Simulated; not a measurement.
## Run report: SnH₄Cl, molecular dynamics (part 1 of 3)

- system: SnH₄Cl, multiplicity 2
- method: UKS PBE/def2-SVP

It belongs to a series of runs on one base structure; here: dynamics from the highest image of the converged band. Figures and captions count atoms from 1; the log counts them from 0 in places.

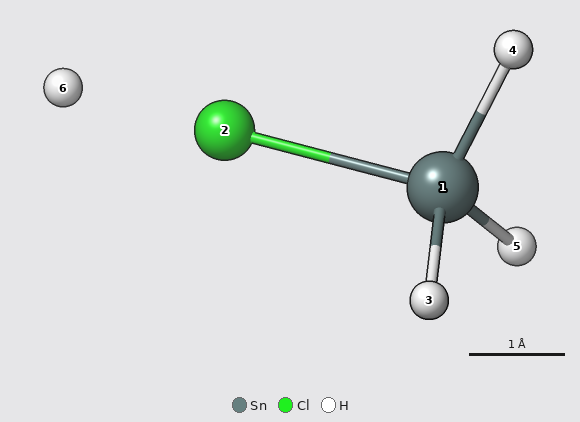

Fig. 1: The input geometry (ball-and-stick view, seen at a tilt; atoms are numbered from 1 in the order of the input). Sticks mark near contacts. Bond lengths as drawn: Cl–Sn 2.47 Å and H–Sn 1.73 Å.

### Input file
```yaml
crystal:
  periodic: [false, false, false]
  atoms:
    - { symbol: Sn, position_ang: [0.000724, -1.0e-05, -0.003415] }
    - { symbol: Cl, position_ang: [0.002541, -4.5e-05, 2.462508] }
    - { symbol: H, position_ang: [1.654095, 7.0e-06, -0.501037] }
    - { symbol: H, position_ang: [-0.826646, 1.432373, -0.498463] }
    - { symbol: H, position_ang: [-0.826653, -1.432373, -0.498521] }
    - { symbol: H, position_ang: [-0.002258, 4.8e-05, 4.290728] }
magnetization:
  spin_polarized: true
  initial_magnetization: 1
basis:
  gaussian: { orbitals: def2-SVP }
hamiltonian:
  xc: pbe
md:
  timestep: 0.5
  n_steps: 200
  ensemble: nve
  temperature: 300.0
  initial_velocities: maxwell_boltzmann
  seed: 8274
```

Run on 1 thread of AMD EPYC (Zen 3), 32 GiB of memory available, shared host.

Launch command:
```bash
dft run input.yaml --threads 1 --pin off --max-ram 2048MiB --backend cpu --events-out ev --progress --plain --runs-dir out
```

### The program's output
```
Engine: dft, x86_64-unknown-linux-gnu
Functional definition: PBE
  parameter kappa = 0.804
  parameter beta = 0.06672455060314922
  exchange = pbe_x(kappa = kappa, mu = beta*pi^2/3)
  correlation = pbe_c(beta = beta)
718 factors; their error is unknown
mean field evaluation 1: about -18406.5370 eV, gradient 1.0e1 eV
mean field evaluation 2: about -18406.7939 eV, gradient 9.3e0 eV
mean field evaluation 4: about -18407.2863 eV, gradient 7.8e-1 eV
mean field evaluation 8: about -18407.2753 eV, gradient 5.3e-2 eV
mean field -18407.27527810 eV, -676.4548895707 hartree, gradient 4.6e-5 eV, S^2 0.755591; 0 other end points of the search recorded, 0 dependent functions left out
the calculation of the forces begins
reference -18407.27532387 eV, -676.4548912527 hartree; 22, 21 occupied and 42, 43 virtual orbitals, 718 factors
md step     0: t =     0.00 fs  T =   300.0 K  F+E_penalty+E_count = -18407.27527810 eV  E_kin = 0.155112 eV  conserved = -18407.12016610 eV  (26 SCF iters)
these checks for a lower state are left out or cut short: starts, cluster_reference, orbital_swaps, neighbouring_geometries, increment
718 factors; their error is unknown
mean field evaluation 16: about -18407.2917 eV, gradient 3.1e-1 eV
mean field -18407.27422409 eV, -676.4548508368 hartree, gradient 6.6e-5 eV, S^2 0.755605; 0 other end points of the search recorded, 0 dependent functions left out
the calculation of the forces begins
reference -18407.27426986 eV, -676.4548525186 hartree; 22, 21 occupied and 42, 43 virtual orbitals, 718 factors
md step     1: t =     0.50 fs  T =   298.0 K  F+E_penalty+E_count = -18407.27422409 eV  E_kin = 0.154062 eV  conserved = -18407.12016198 eV  (25 SCF iters)
[... from here on the SCF iterations and repeated set-up lines of each step are left out, up to the last step ...]
md step     2: t =     1.00 fs  T =   293.5 K  F+E_penalty+E_count = -18407.27192708 eV  E_kin = 0.151776 eV  conserved = -18407.12015103 eV  (26 SCF iters)
md step     3: t =     1.50 fs  T =   287.1 K  F+E_penalty+E_count = -18407.26856020 eV  E_kin = 0.148426 eV  conserved = -18407.12013425 eV  (24 SCF iters)
md step     4: t =     2.00 fs  T =   279.0 K  F+E_penalty+E_count = -18407.26438848 eV  E_kin = 0.144275 eV  conserved = -18407.12011343 eV  (24 SCF iters)
md step     5: t =     2.50 fs  T =   270.1 K  F+E_penalty+E_count = -18407.25973947 eV  E_kin = 0.139648 eV  conserved = -18407.12009121 eV  (24 SCF iters)
md step     6: t =     3.00 fs  T =   260.9 K  F+E_penalty+E_count = -18407.25496305 eV  E_kin = 0.134893 eV  conserved = -18407.12007033 eV  (24 SCF iters)
md step     7: t =     3.50 fs  T =   252.1 K  F+E_penalty+E_count = -18407.25038695 eV  E_kin = 0.130333 eV  conserved = -18407.12005362 eV  (23 SCF iters)
md step     8: t =     4.00 fs  T =   244.1 K  F+E_penalty+E_count = -18407.24627355 eV  E_kin = 0.126230 eV  conserved = -18407.12004317 eV  (23 SCF iters)
md step     9: t =     4.50 fs  T =   237.4 K  F+E_penalty+E_count = -18407.24278666 eV  E_kin = 0.122746 eV  conserved = -18407.12004028 eV  (23 SCF iters)
md step    10: t =     5.00 fs  T =   232.0 K  F+E_penalty+E_count = -18407.23997269 eV  E_kin = 0.119928 eV  conserved = -18407.12004496 eV  (23 SCF iters)
md step    11: t =     5.50 fs  T =   227.7 K  F+E_penalty+E_count = -18407.23776063 eV  E_kin = 0.117705 eV  conserved = -18407.12005580 eV  (23 SCF iters)
md step    12: t =     6.00 fs  T =   224.2 K  F+E_penalty+E_count = -18407.23598086 eV  E_kin = 0.115910 eV  conserved = -18407.12007080 eV  (23 SCF iters)
md step    13: t =     6.50 fs  T =   221.1 K  F+E_penalty+E_count = -18407.23439779 eV  E_kin = 0.114310 eV  conserved = -18407.12008734 eV  (23 SCF iters)
md step    14: t =     7.00 fs  T =   217.9 K  F+E_penalty+E_count = -18407.23275129 eV  E_kin = 0.112649 eV  conserved = -18407.12010259 eV  (25 SCF iters)
md step    15: t =     7.50 fs  T =   214.1 K  F+E_penalty+E_count = -18407.23079968 eV  E_kin = 0.110685 eV  conserved = -18407.12011424 eV  (27 SCF iters)
md step    16: t =     8.00 fs  T =   209.3 K  F+E_penalty+E_count = -18407.22835662 eV  E_kin = 0.108236 eV  conserved = -18407.12012064 eV  (26 SCF iters)
md step    17: t =     8.50 fs  T =   203.5 K  F+E_penalty+E_count = -18407.22531778 eV  E_kin = 0.105197 eV  conserved = -18407.12012097 eV  (27 SCF iters)
md step    18: t =     9.00 fs  T =   196.4 K  F+E_penalty+E_count = -18407.22167401 eV  E_kin = 0.101559 eV  conserved = -18407.12011538 eV  (27 SCF iters)
md step    19: t =     9.50 fs  T =   188.4 K  F+E_penalty+E_count = -18407.21751082 eV  E_kin = 0.097406 eV  conserved = -18407.12010453 eV  (27 SCF iters)
md step    20: t =    10.00 fs  T =   179.7 K  F+E_penalty+E_count = -18407.21299664 eV  E_kin = 0.092907 eV  conserved = -18407.12008984 eV  (27 SCF iters)
md step    21: t =    10.50 fs  T =   170.8 K  F+E_penalty+E_count = -18407.20836159 eV  E_kin = 0.088289 eV  conserved = -18407.12007299 eV  (24 SCF iters)
md step    22: t =    11.00 fs  T =   162.1 K  F+E_penalty+E_count = -18407.20387128 eV  E_kin = 0.083816 eV  conserved = -18407.12005571 eV  (23 SCF iters)
md step    23: t =    11.50 fs  T =   154.3 K  F+E_penalty+E_count = -18407.19979880 eV  E_kin = 0.079759 eV  conserved = -18407.12003976 eV  (24 SCF iters)
md step    24: t =    12.00 fs  T =   147.7 K  F+E_penalty+E_count = -18407.19639755 eV  E_kin = 0.076371 eV  conserved = -18407.12002663 eV  (24 SCF iters)
md step    25: t =    12.50 fs  T =   142.9 K  F+E_penalty+E_count = -18407.19387740 eV  E_kin = 0.073860 eV  conserved = -18407.12001737 eV  (24 SCF iters)
md step    26: t =    13.00 fs  T =   140.0 K  F+E_penalty+E_count = -18407.19238620 eV  E_kin = 0.072373 eV  conserved = -18407.12001283 eV  (24 SCF iters)
md step    27: t =    13.50 fs  T =   139.2 K  F+E_penalty+E_count = -18407.19199677 eV  E_kin = 0.071983 eV  conserved = -18407.12001338 eV  (23 SCF iters)
md step    28: t =    14.00 fs  T =   140.6 K  F+E_penalty+E_count = -18407.19270064 eV  E_kin = 0.072682 eV  conserved = -18407.12001898 eV  (23 SCF iters)
md step    29: t =    14.50 fs  T =   143.9 K  F+E_penalty+E_count = -18407.19440844 eV  E_kin = 0.074379 eV  conserved = -18407.12002922 eV  (23 SCF iters)
md step    30: t =    15.00 fs  T =   148.8 K  F+E_penalty+E_count = -18407.19695699 eV  E_kin = 0.076914 eV  conserved = -18407.12004327 eV  (23 SCF iters)
md step    31: t =    15.50 fs  T =   154.8 K  F+E_penalty+E_count = -18407.20012266 eV  E_kin = 0.080063 eV  conserved = -18407.12006001 eV  (23 SCF iters)
md step    32: t =    16.00 fs  T =   161.6 K  F+E_penalty+E_count = -18407.20364024 eV  E_kin = 0.083562 eV  conserved = -18407.12007785 eV  (23 SCF iters)
md step    33: t =    16.50 fs  T =   168.5 K  F+E_penalty+E_count = -18407.20722680 eV  E_kin = 0.087132 eV  conserved = -18407.12009522 eV  (22 SCF iters)
md step    34: t =    17.00 fs  T =   175.0 K  F+E_penalty+E_count = -18407.21060800 eV  E_kin = 0.090498 eV  conserved = -18407.12011038 eV  (26 SCF iters)
md step    35: t =    17.50 fs  T =   180.7 K  F+E_penalty+E_count = -18407.21354547 eV  E_kin = 0.093424 eV  conserved = -18407.12012174 eV  (26 SCF iters)
md step    36: t =    18.00 fs  T =   185.2 K  F+E_penalty+E_count = -18407.21586200 eV  E_kin = 0.095734 eV  conserved = -18407.12012800 eV  (26 SCF iters)
md step    37: t =    18.50 fs  T =   188.3 K  F+E_penalty+E_count = -18407.21746155 eV  E_kin = 0.097333 eV  conserved = -18407.12012835 eV  (26 SCF iters)
md step    38: t =    19.00 fs  T =   190.0 K  F+E_penalty+E_count = -18407.21834099 eV  E_kin = 0.098218 eV  conserved = -18407.12012282 eV  (26 SCF iters)
md step    39: t =    19.50 fs  T =   190.5 K  F+E_penalty+E_count = -18407.21859021 eV  E_kin = 0.098478 eV  conserved = -18407.12011211 eV  (26 SCF iters)
md step    40: t =    20.00 fs  T =   190.1 K  F+E_penalty+E_count = -18407.21838008 eV  E_kin = 0.098282 eV  conserved = -18407.12009777 eV  (23 SCF iters)
md step    41: t =    20.50 fs  T =   189.3 K  F+E_penalty+E_count = -18407.21793773 eV  E_kin = 0.097856 eV  conserved = -18407.12008199 eV  (24 SCF iters)
md step    42: t =    21.00 fs  T =   188.5 K  F+E_penalty+E_count = -18407.21751210 eV  E_kin = 0.097445 eV  conserved = -18407.12006730 eV  (23 SCF iters)
md step    43: t =    21.50 fs  T =   188.1 K  F+E_penalty+E_count = -18407.21733416 eV  E_kin = 0.097278 eV  conserved = -18407.12005619 eV  (26 SCF iters)
md step    44: t =    22.00 fs  T =   188.6 K  F+E_penalty+E_count = -18407.21757820 eV  E_kin = 0.097528 eV  conserved = -18407.12005064 eV  (24 SCF iters)
md step    45: t =    22.50 fs  T =   190.1 K  F+E_penalty+E_count = -18407.21833081 eV  E_kin = 0.098279 eV  conserved = -18407.12005184 eV  (23 SCF iters)
md step    46: t =    23.00 fs  T =   192.5 K  F+E_penalty+E_count = -18407.21957298 eV  E_kin = 0.099513 eV  conserved = -18407.12005983 eV  (23 SCF iters)
md step    47: t =    23.50 fs  T =   195.5 K  F+E_penalty+E_count = -18407.22117914 eV  E_kin = 0.101106 eV  conserved = -18407.12007359 eV  (24 SCF iters)
md step    48: t =    24.00 fs  T =   198.9 K  F+E_penalty+E_count = -18407.22293308 eV  E_kin = 0.102842 eV  conserved = -18407.12009119 eV  (24 SCF iters)
md step    49: t =    24.50 fs  T =   202.0 K  F+E_penalty+E_count = -18407.22455797 eV  E_kin = 0.104448 eV  conserved = -18407.12011015 eV  (24 SCF iters)
md step    50: t =    25.00 fs  T =   204.3 K  F+E_penalty+E_count = -18407.22575526 eV  E_kin = 0.105627 eV  conserved = -18407.12012783 eV  (26 SCF iters)
md step    51: t =    25.50 fs  T =   205.2 K  F+E_penalty+E_count = -18407.22624570 eV  E_kin = 0.106104 eV  conserved = -18407.12014189 eV  (26 SCF iters)
md step    52: t =    26.00 fs  T =   204.3 K  F+E_penalty+E_count = -18407.22580624 eV  E_kin = 0.105656 eV  conserved = -18407.12015060 eV  (26 SCF iters)
md step    53: t =    26.50 fs  T =   201.4 K  F+E_penalty+E_count = -18407.22429772 eV  E_kin = 0.104145 eV  conserved = -18407.12015299 eV  (27 SCF iters)
md step    54: t =    27.00 fs  T =   196.4 K  F+E_penalty+E_count = -18407.22168042 eV  E_kin = 0.101532 eV  conserved = -18407.12014890 eV  (27 SCF iters)
md step    55: t =    27.50 fs  T =   189.3 K  F+E_penalty+E_count = -18407.21801675 eV  E_kin = 0.097878 eV  conserved = -18407.12013896 eV  (27 SCF iters)
md step    56: t =    28.00 fs  T =   180.5 K  F+E_penalty+E_count = -18407.21346221 eV  E_kin = 0.093338 eV  conserved = -18407.12012441 eV  (26 SCF iters)
md step    57: t =    28.50 fs  T =   170.5 K  F+E_penalty+E_count = -18407.20824678 eV  E_kin = 0.088140 eV  conserved = -18407.12010669 eV  (27 SCF iters)
md step    58: t =    29.00 fs  T =   159.7 K  F+E_penalty+E_count = -18407.20265074 eV  E_kin = 0.082563 eV  conserved = -18407.12008759 eV  (25 SCF iters)
md step    59: t =    29.50 fs  T =   148.7 K  F+E_penalty+E_count = -18407.19697696 eV  E_kin = 0.076908 eV  conserved = -18407.12006885 eV  (25 SCF iters)
md step    60: t =    30.00 fs  T =   138.2 K  F+E_penalty+E_count = -18407.19152336 eV  E_kin = 0.071471 eV  conserved = -18407.12005195 eV  (25 SCF iters)
md step    61: t =    30.50 fs  T =   128.7 K  F+E_penalty+E_count = -18407.18655807 eV  E_kin = 0.066520 eV  conserved = -18407.12003832 eV  (24 SCF iters)
md step    62: t =    31.00 fs  T =   120.4 K  F+E_penalty+E_count = -18407.18229801 eV  E_kin = 0.062269 eV  conserved = -18407.12002888 eV  (24 SCF iters)
md step    63: t =    31.50 fs  T =   113.9 K  F+E_penalty+E_count = -18407.17889362 eV  E_kin = 0.058869 eV  conserved = -18407.12002419 eV  (24 SCF iters)
md step    64: t =    32.00 fs  T =   109.1 K  F+E_penalty+E_count = -18407.17641943 eV  E_kin = 0.056395 eV  conserved = -18407.12002446 eV  (27 SCF iters)
md step    65: t =    32.50 fs  T =   106.1 K  F+E_penalty+E_count = -18407.17487127 eV  E_kin = 0.054842 eV  conserved = -18407.12002940 eV  (25 SCF iters)
md step    66: t =    33.00 fs  T =   104.7 K  F+E_penalty+E_count = -18407.17417041 eV  E_kin = 0.054132 eV  conserved = -18407.12003832 eV  (25 SCF iters)
md step    67: t =    33.50 fs  T =   104.7 K  F+E_penalty+E_count = -18407.17417447 eV  E_kin = 0.054124 eV  conserved = -18407.12005037 eV  (25 SCF iters)
md step    68: t =    34.00 fs  T =   105.7 K  F+E_penalty+E_count = -18407.17469370 eV  E_kin = 0.054630 eV  conserved = -18407.12006400 eV  (25 SCF iters)
md step    69: t =    34.50 fs  T =   107.2 K  F+E_penalty+E_count = -18407.17551363 eV  E_kin = 0.055436 eV  conserved = -18407.12007769 eV  (27 SCF iters)
md step    70: t =    35.00 fs  T =   108.9 K  F+E_penalty+E_count = -18407.17642060 eV  E_kin = 0.056331 eV  conserved = -18407.12008972 eV  (26 SCF iters)
md step    71: t =    35.50 fs  T =   110.5 K  F+E_penalty+E_count = -18407.17722937 eV  E_kin = 0.057131 eV  conserved = -18407.12009839 eV  (26 SCF iters)
md step    72: t =    36.00 fs  T =   111.6 K  F+E_penalty+E_count = -18407.17780958 eV  E_kin = 0.057707 eV  conserved = -18407.12010229 eV  (27 SCF iters)
md step    73: t =    36.50 fs  T =   112.2 K  F+E_penalty+E_count = -18407.17810792 eV  E_kin = 0.058008 eV  conserved = -18407.12010041 eV  (27 SCF iters)
md step    74: t =    37.00 fs  T =   112.3 K  F+E_penalty+E_count = -18407.17816273 eV  E_kin = 0.058070 eV  conserved = -18407.12009257 eV  (27 SCF iters)
md step    75: t =    37.50 fs  T =   112.2 K  F+E_penalty+E_count = -18407.17810741 eV  E_kin = 0.058028 eV  conserved = -18407.12007927 eV  (27 SCF iters)
md step    76: t =    38.00 fs  T =   112.4 K  F+E_penalty+E_count = -18407.17816096 eV  E_kin = 0.058099 eV  conserved = -18407.12006186 eV  (25 SCF iters)
md step    77: t =    38.50 fs  T =   113.3 K  F+E_penalty+E_count = -18407.17860518 eV  E_kin = 0.058563 eV  conserved = -18407.12004268 eV  (26 SCF iters)
md step    78: t =    39.00 fs  T =   115.5 K  F+E_penalty+E_count = -18407.17974927 eV  E_kin = 0.059725 eV  conserved = -18407.12002438 eV  (24 SCF iters)
md step    79: t =    39.50 fs  T =   119.7 K  F+E_penalty+E_count = -18407.18188721 eV  E_kin = 0.061877 eV  conserved = -18407.12000979 eV  (24 SCF iters)
md step    80: t =    40.00 fs  T =   126.2 K  F+E_penalty+E_count = -18407.18525322 eV  E_kin = 0.065252 eV  conserved = -18407.12000135 eV  (24 SCF iters)
md step    81: t =    40.50 fs  T =   135.4 K  F+E_penalty+E_count = -18407.18998308 eV  E_kin = 0.069982 eV  conserved = -18407.12000090 eV  (23 SCF iters)
md step    82: t =    41.00 fs  T =   147.1 K  F+E_penalty+E_count = -18407.19608712 eV  E_kin = 0.076078 eV  conserved = -18407.12000898 eV  (24 SCF iters)
md step    83: t =    41.50 fs  T =   161.3 K  F+E_penalty+E_count = -18407.20344146 eV  E_kin = 0.083417 eV  conserved = -18407.12002494 eV  (23 SCF iters)
md step    84: t =    42.00 fs  T =   177.5 K  F+E_penalty+E_count = -18407.21179824 eV  E_kin = 0.091751 eV  conserved = -18407.12004698 eV  (23 SCF iters)
md step    85: t =    42.50 fs  T =   194.8 K  F+E_penalty+E_count = -18407.22081383 eV  E_kin = 0.100741 eV  conserved = -18407.12007248 eV  (24 SCF iters)
md step    86: t =    43.00 fs  T =   212.7 K  F+E_penalty+E_count = -18407.23009007 eV  E_kin = 0.109992 eV  conserved = -18407.12009842 eV  (27 SCF iters)
md step    87: t =    43.50 fs  T =   230.3 K  F+E_penalty+E_count = -18407.23922166 eV  E_kin = 0.119100 eV  conserved = -18407.12012185 eV  (25 SCF iters)
md step    88: t =    44.00 fs  T =   247.0 K  F+E_penalty+E_count = -18407.24784217 eV  E_kin = 0.127702 eV  conserved = -18407.12014038 eV  (25 SCF iters)
md step    89: t =    44.50 fs  T =   262.1 K  F+E_penalty+E_count = -18407.25566218 eV  E_kin = 0.135510 eV  conserved = -18407.12015245 eV  (25 SCF iters)
md step    90: t =    45.00 fs  T =   275.3 K  F+E_penalty+E_count = -18407.26249478 eV  E_kin = 0.142337 eV  conserved = -18407.12015737 eV  (25 SCF iters)
md step    91: t =    45.50 fs  T =   286.5 K  F+E_penalty+E_count = -18407.26826661 eV  E_kin = 0.148111 eV  conserved = -18407.12015539 eV  (24 SCF iters)
md step    92: t =    46.00 fs  T =   295.7 K  F+E_penalty+E_count = -18407.27301447 eV  E_kin = 0.152867 eV  conserved = -18407.12014748 eV  (25 SCF iters)
md step    93: t =    46.50 fs  T =   303.1 K  F+E_penalty+E_count = -18407.27686985 eV  E_kin = 0.156735 eV  conserved = -18407.12013523 eV  (25 SCF iters)
md step    94: t =    47.00 fs  T =   309.3 K  F+E_penalty+E_count = -18407.28003448 eV  E_kin = 0.159914 eV  conserved = -18407.12012046 eV  (25 SCF iters)
md step    95: t =    47.50 fs  T =   314.6 K  F+E_penalty+E_count = -18407.28275094 eV  E_kin = 0.162646 eV  conserved = -18407.12010509 eV  (24 SCF iters)
md step    96: t =    48.00 fs  T =   319.5 K  F+E_penalty+E_count = -18407.28527159 eV  E_kin = 0.165181 eV  conserved = -18407.12009094 eV  (23 SCF iters)
md step    97: t =    48.50 fs  T =   324.4 K  F+E_penalty+E_count = -18407.28782914 eV  E_kin = 0.167750 eV  conserved = -18407.12007959 eV  (23 SCF iters)
md step    98: t =    49.00 fs  T =   329.8 K  F+E_penalty+E_count = -18407.29061113 eV  E_kin = 0.170539 eV  conserved = -18407.12007225 eV  (24 SCF iters)
md step    99: t =    49.50 fs  T =   335.9 K  F+E_penalty+E_count = -18407.29374022 eV  E_kin = 0.173671 eV  conserved = -18407.12006964 eV  (24 SCF iters)
md step   100: t =    50.00 fs  T =   342.7 K  F+E_penalty+E_count = -18407.29726163 eV  E_kin = 0.177189 eV  conserved = -18407.12007220 eV  (24 SCF iters)
md step   101: t =    50.50 fs  T =   350.2 K  F+E_penalty+E_count = -18407.30113762 eV  E_kin = 0.181058 eV  conserved = -18407.12007972 eV  (24 SCF iters)
md step   102: t =    51.00 fs  T =   358.1 K  F+E_penalty+E_count = -18407.30525033 eV  E_kin = 0.185159 eV  conserved = -18407.12009155 eV  (24 SCF iters)
md step   103: t =    51.50 fs  T =   366.1 K  F+E_penalty+E_count = -18407.30941228 eV  E_kin = 0.189306 eV  conserved = -18407.12010658 eV  (24 SCF iters)
md step   104: t =    52.00 fs  T =   373.8 K  F+E_penalty+E_count = -18407.31338414 eV  E_kin = 0.193261 eV  conserved = -18407.12012337 eV  (25 SCF iters)
md step   105: t =    52.50 fs  T =   380.5 K  F+E_penalty+E_count = -18407.31689889 eV  E_kin = 0.196759 eV  conserved = -18407.12014010 eV  (25 SCF iters)
md step   106: t =    53.00 fs  T =   385.9 K  F+E_penalty+E_count = -18407.31969094 eV  E_kin = 0.199536 eV  conserved = -18407.12015480 eV  (25 SCF iters)
```
